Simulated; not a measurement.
Run report: ScCu, single-point calculation

ScCu (2 atoms in the cell), computed with DFT PBE, scalar-relativistic, plane waves, PAW, no spin polarisation.

Figures and captions count atoms from 1; the log counts them from 0 in places.

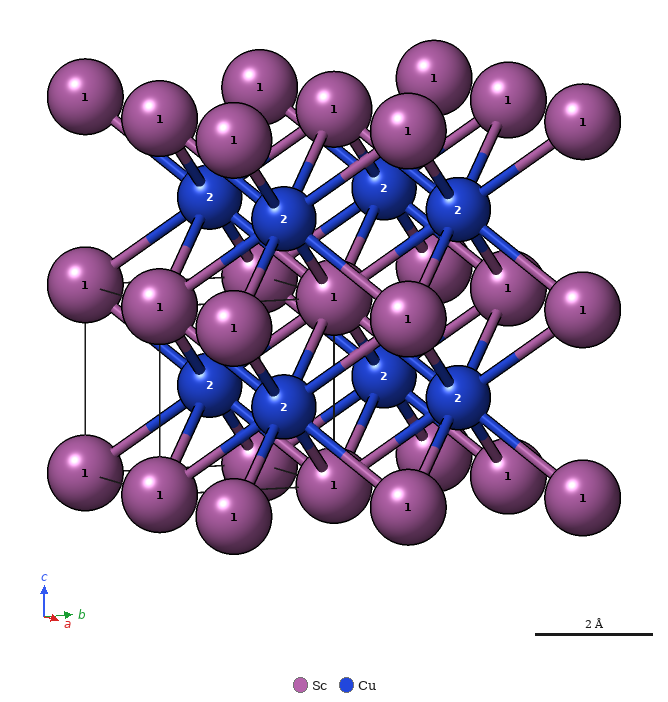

Fig. 1: The structure (ball-and-stick view of the cell of the calculation, repeated 2 × 2 × 2, seen slightly off an axis; atoms are numbered from 1 in the order of the input). An atom can appear more than once, as a periodic image.

Results in brief:

| quantity | value |
| --- | --- |
| outcome | converged |
| space group (tolerance 0.01 Å) | Pm-3m (221) |
| electrons treated | 30 |
| free energy | −8761.5497 eV |
| Fermi energy | 12.627 eV |
| gap on the k-point mesh | none (metallic) |
| pressure | 0.32 GPa |
| largest force (length of the vector) | under 0.001 eV/Å |
| hardware | 4 threads of Arm Neoverse V1, 24 GiB of memory available, shared host |
| wall time | 1.2 s (CPU time 3.4 s) |
| peak memory | 0.34 GiB |

The input:
```yaml
crystal:
  lattice:
    - [3.2559999618, 0.0, 0.0]
    - [0.0, 3.2559999618, 0.0]
    - [0.0, 0.0, 3.2559999618]
  atoms:
    - { symbol: Sc, position: [0.0, 0.0, 0.0] }
    - { symbol: Cu, position: [0.5, 0.5, 0.5] }
basis:
  ecutwfc: 420
  ecutrho_ratio: 4
kpoints:
  mp_grid: { grid: [10, 10, 10] }
hamiltonian:
  xc: pbe
scf:
  occupations: { method: gaussian, width: 0.05 }
output:
  forces: true
  stress: true
  eigenvalues: true
```

Launched with:
```bash
dft run input.yaml --threads 4 --pin off --max-ram 9216MiB --backend cpu --events-out ev --progress --plain --runs-dir out
```

Log:
```
Engine: dft, aarch64-unknown-linux-gnu
Pseudopotentials: kind: paw
Pseudopotential: Sc, paw, valence charge 11, recommended cutoff 420 eV (normal), Sc.paw
Pseudopotential: Cu, paw, valence charge 19, recommended cutoff 420 eV (normal), Cu.paw
Functional definition: PBE
  parameter kappa = 0.804
  parameter beta = 0.06672455060314922
  exchange = pbe_x(kappa = kappa, mu = beta*pi^2/3)
  correlation = pbe_c(beta = beta)
Crystal: 2 atoms, lattice volume = 34.519 Å³
Basis set: ecut = 420 eV, 691 PW (Γ), exchange–correlation on 48×48×48 points (8 copies of the dense FFT grid, shifted against one another)
Bands: 19, of which v1, the nominal top of the filled ones, is band 15 counted from 1 (14 counted from 0)
Symmetry: 48 space group operations
Space group: Pm-3m (ITA 221), of the structure as read, at distance tolerance 3.3e-5 Å
k-points: 56 of 1000
Non-local potential: Sc, projectors of the file, l = 0: 3, l = 1: 2, l = 2: 3, l = 3: 1
Non-local potential: Cu, projectors of the file, l = 0: 3, l = 1: 2, l = 2: 3, l = 3: 1
PAW form: soft (Blöchl's): semilocal exchange-correlation on the pseudo side does not see the compensation charge
PAW one-centre angular grid: Sc, 590 points (default); XC on 64 Gauss nodes
PAW one-centre angular grid: Cu, 590 points (default); XC on 64 Gauss nodes
Initial density: superposition of atomic densities (neutral atoms: chi_scale 0, normalization atom), corrected by the library's trained network
Initial wavefunctions: pseudopotential atomic-orbital guess
Functional: x = pbe(κ = 0.804, μ = 0.2195149727645171), c = pbe(β = 0.06672455060314922)
SCF iter   1: F=—  HF=-8761.550023 eV  |F-HF|=—  |Δ(HF+E_count)|=         —  Δρ=2.00e-3  dr2=1.62e-3  ethr=1.77e-3  ⟨swp⟩=3.2  Hψ=4061  notcnv=0
preconditioner: auto → none  [insulator: Δε(μ)=0.070 eV  Ē_g=4.803 eV  σ=0.050 eV  W_gap=0.61  n_scr=6 (ndim 8)  ℏωp=23.6 eV  f_vac=0.000  D(μ)=1.05/eV (n_scr^D=6)  ε∞_Penn≈25.2]
SCF iter   2: F=—  HF=-8761.549749 eV  |F-HF|=—  |Δ(HF+E_count)|=   2.75e-4  Δρ=9.37e-4  dr2=2.16e-4  ethr=5.38e-6  ⟨swp⟩=2.0  Hψ=2231  notcnv=0  defer=7
SCF iter   3: F=—  HF=-8761.549743 eV  |F-HF|=—  |Δ(HF+E_count)|=   5.24e-6  Δρ=3.55e-4  dr2=2.87e-5  ethr=7.20e-7  ⟨swp⟩=2.0  Hψ=1356  notcnv=0  defer=7
SCF iter   4: F=—  HF=-8761.549739 eV  |F-HF|=—  |Δ(HF+E_count)|=   4.59e-6  Δρ=6.75e-5  dr2=9.23e-7  ethr=9.57e-8  ⟨swp⟩=2.2  Hψ=1472  notcnv=0  defer=7
iter 5 did not close the SCF: its close was put off for the readings that it lacked (scf_convergence_deferred on its scf_iter line)
SCF iter   5: F=-8761.549739 eV  HF=-8761.549739 eV  |F-HF|=8.93e-10  |Δ(HF+E_count)|=   5.84e-7  Δρ=5.26e-6  dr2=7.42e-9  ethr=3.08e-9  ⟨swp⟩=2.2  Hψ=1356  notcnv=0  defer=7
SCF iter   6: F=-8761.549739 eV  HF=-8761.549739 eV  |F-HF|=6.55e-11  |Δ(HF+E_count)|=   3.49e-9  Δρ=8.69e-7  dr2=1.12e-10  ethr=2.47e-11  ⟨swp⟩=2.6  Hψ=3391  notcnv=0
SCF 1 converged in 6 iterations: F = -8761.549739 eV  dr2 = 1.12e-10
  greatest PAW one-centre occupation: 1.000 electrons in one spin orbital (limit 2), on the Cu atom at site 1 (counted from 0), in its partial waves of l = 0
```

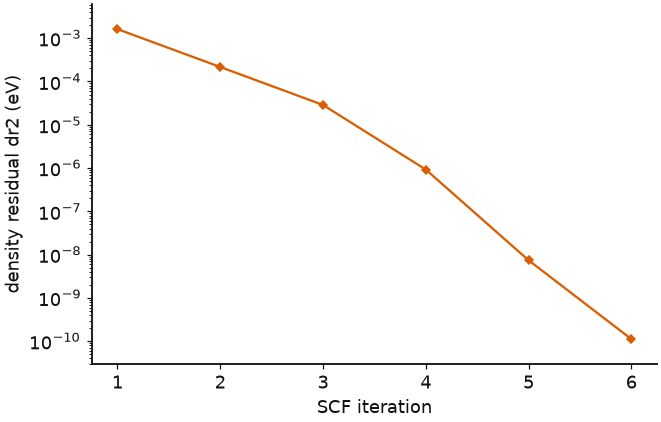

Fig. 2: Convergence of the self-consistent field: density residual dr2 against the SCF iteration. The residual falls at every step.

```
SCF converged after 6 iterations
Free energy (F): -8761.549739 eV
Harris-Foulkes:  -8761.549739 eV  (|F-HF|=6.55e-11)
Internal energy: -8761.548508 eV  (E = F + TS)
E sigma→0 (E₀):  -8761.549124 eV
Entropy (-TS):   -0.001231 eV (-0.616 meV/atom)
Fermi energy:    12.626950 eV
--- Per-component energies (eV) ---
  E_band       = -579.468082
  E_kinetic    = 560.778247
  E_local      = -5629.488800  (includes V_loc(G=0)·N_el)
  E_nonlocal   = 467.116456
  E_hartree    = 2414.205434
  E_xc         = -194.469400
  E_vxc        = -245.457288  (∫ρ·V_xc dr)
  E_paw        = -2614.407528  (= ΣΔE_a)
  E_vpaw       = -560.826995  (= ΣTr[D̂ρ^β])
  E_aug_tail   = 0.000244  (compensation charges beyond the density's cutoff)
  E_ewald      = -3765.283162
  E_smearing   = -0.001231  (= −TS)
  E_closure    = -0.000000  (closes the sum)
  Σ components = -8761.549739   (vs F -8761.549739, Δ=0.00e0)
--- Forces (eV/Å), atoms counted from 1 ---
  atom   1  Sc    -0.00000000     0.00000000    -0.00000000
  atom   2  Cu     0.00000000     0.00000000     0.00000000
  max |Σ_I F_I| component: 4.88e-29 eV/Å
--- Stress (GPa, compression-positive) ---
        0.315323       0.000000       0.000000
       -0.000000       0.315323      -0.000000
        0.000000       0.000000       0.315323
  P = ⅓ Tr σ = 0.3153 GPa (3.153 kbar)
--- Band table (eV; the first three rows and the last of 56) ---
  k-point 0: bands = ["-100.3239", "-57.6794", "-57.6794", "-57.6794", "-37.0606", "-15.5748", "-15.5748", "-15.5748", "5.5476", "8.8430", "8.8430", "9.6993", "9.6993", "9.6993", "13.1800", "13.1800", "15.8016", "15.8016", "15.8016"]
  k-point 1: bands = ["-100.3239", "-57.6797", "-57.6794", "-57.6794", "-37.0586", "-15.5974", "-15.5730", "-15.5730", "5.7100", "8.8791", "8.8868", "9.6880", "9.6880", "9.7086", "13.1610", "13.1670", "15.5380", "15.5380", "15.7930"]
  k-point 2: bands = ["-100.3239", "-57.6803", "-57.6794", "-57.6794", "-37.0532", "-15.6560", "-15.5682", "-15.5682", "6.1834", "8.9766", "9.0004", "9.6591", "9.6591", "9.7333", "12.9897", "13.1083", "15.0014", "15.0014", "15.7702"]
  k-point 55: bands = ["-100.3236", "-57.6814", "-57.6814", "-57.6814", "-36.9985", "-15.7453", "-15.7453", "-15.7453", "9.2286", "9.2286", "9.2286", "10.0504", "10.0504", "11.2008", "11.2008", "11.2008", "15.7247", "16.5268", "16.5268"]
```

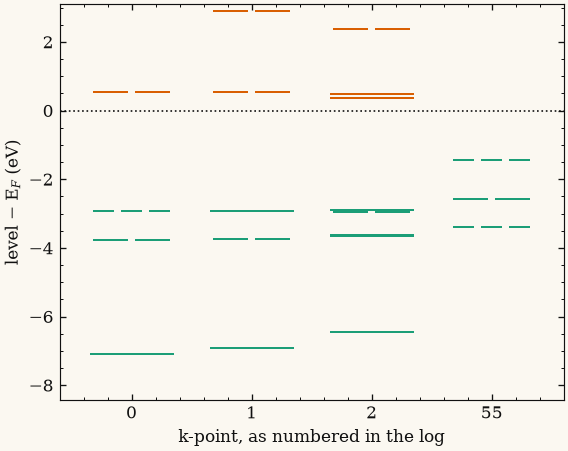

Fig. 3: Kohn–Sham levels near the Fermi level (dotted) at the few k-points that the log prints; levels within 0.02 eV of each other stand side by side. The system is metallic on the full mesh.
